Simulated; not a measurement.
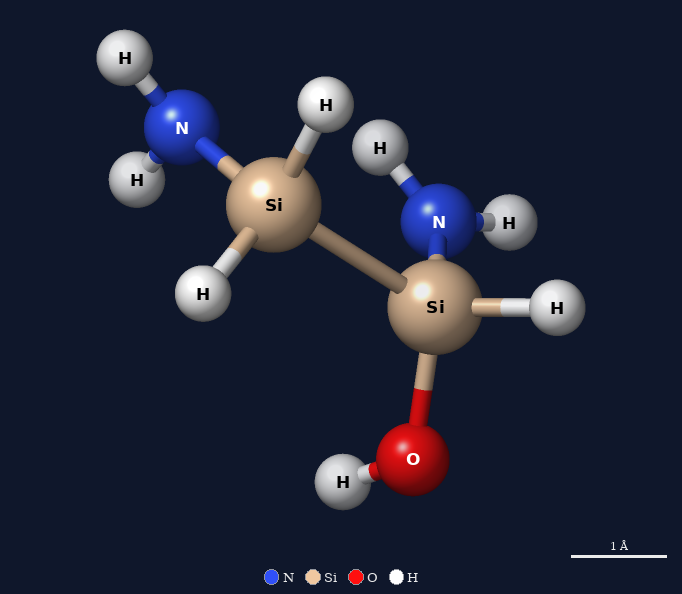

Starting geometry of the run.

Input:

```yaml
crystal:
  periodic: [false, false, false]
  atoms:
    - {symbol: N, position_ang: [-1.452177, 1.195553, 0.663870]}
    - {symbol: Si, position_ang: [-0.904443, 0.639102, -0.891631]}
    - {symbol: Si, position_ang: [0.882334, -0.838585, -0.480849]}
    - {symbol: N, position_ang: [0.573035, -1.302745, 1.135340]}
    - {symbol: O, position_ang: [2.390281, -0.191599, -0.697730]}
    - {symbol: H, position_ang: [-0.809083, 1.719914, 1.237650]}
    - {symbol: H, position_ang: [-2.371143, 1.608038, 0.722940]}
    - {symbol: H, position_ang: [-2.062000, -0.076680, -1.497825]}
    - {symbol: H, position_ang: [-0.525994, 1.725368, -1.850251]}
    - {symbol: H, position_ang: [0.920622, -1.984351, -1.426928]}
    - {symbol: H, position_ang: [0.982077, -2.098912, 1.594299]}
    - {symbol: H, position_ang: [-0.242715, -0.945358, 1.606514]}
    - {symbol: H, position_ang: [2.639505, 0.515655, -0.100699]}
basis:
  gaussian: {orbitals: "6-31G*"}
magnetization: {spin_polarized: true, initial_magnetization: 0}
hamiltonian: {xc: {name: PBE}}
md: {timestep: 2 fs, n_steps: 30, ensemble: nvt_langevin, temperature: 300, initial_velocities: maxwell_boltzmann, friction: 0.01, seed: 225}
```

Command:

```sh
dft run in.yaml --threads 4 --pin off --events-out ev --progress --plain --max-ram 10444MiB
```

Result (its end):

```
mean field -20898.79242507 eV, -768.0164559109 hartree, gradient 1.4e-5 eV, S^2 0.000000; 1 other end points of the search recorded, 0 dependent functions left out
the calculation of the forces begins
reference -20898.79246554 eV, -768.0164573982 hartree; 29, 29 occupied and 70, 70 virtual orbitals, 1267 factors
md step    30: t =    60.00 fs  T =   410.6 K  F+E_penalty+E_count = -20898.79242507 eV  E_kin = 0.689965 eV  (32 SCF iters)
Total energy: -20898.79246554 eV, -768.0164573982 hartree
Atom 0 at    -1.546870     1.187596     0.452482 Å, force     0.675464     1.039208     0.418572 eV/Å
Atom 1 at    -1.034112     0.476875    -1.090870 Å, force     0.427716    -0.505954     0.741343 eV/Å
Atom 2 at     0.869173    -0.822039    -0.518039 Å, force     0.896434     0.777532     2.595320 eV/Å
Atom 3 at     0.581934    -1.356554     1.214442 Å, force    -0.268692     0.184381    -0.821648 eV/Å
Atom 4 at     2.324947     0.134671    -0.519950 Å, force    -3.438680    -0.598626    -4.399572 eV/Å
Atom 5 at    -1.085316     2.059710     0.786095 Å, force     0.283988    -0.736415    -0.388078 eV/Å
Atom 6 at    -2.516750     1.400313     0.628788 Å, force    -0.905908    -0.312388    -0.279891 eV/Å
Atom 7 at    -2.075580    -0.550018    -1.405401 Å, force    -0.212756     0.055569    -0.143555 eV/Å
Atom 8 at    -0.801294     1.356217    -2.280398 Å, force    -0.128269     0.201602    -0.129589 eV/Å
Atom 9 at     1.014893    -1.949584    -1.451719 Å, force     0.230637    -0.507339    -0.317895 eV/Å
Atom 10 at     0.880462    -2.221008     1.748424 Å, force    -0.560346     1.284291    -1.023713 eV/Å
Atom 11 at    -0.197479    -0.806982     1.647545 Å, force     0.746719    -0.738017    -0.156944 eV/Å
Atom 12 at     2.827605     0.154454     0.228818 Å, force     2.253693    -0.143844     3.905651 eV/Å
Dipole moment:    -0.285139     0.141515     0.439338 e Å
```

The calculation finished and met its thresholds.

Cost: the run behind this (13 atoms in its input) needed 21 s of wall time on 4 threads of AMD EPYC 9R45. The host was shared, and the program was a development build.
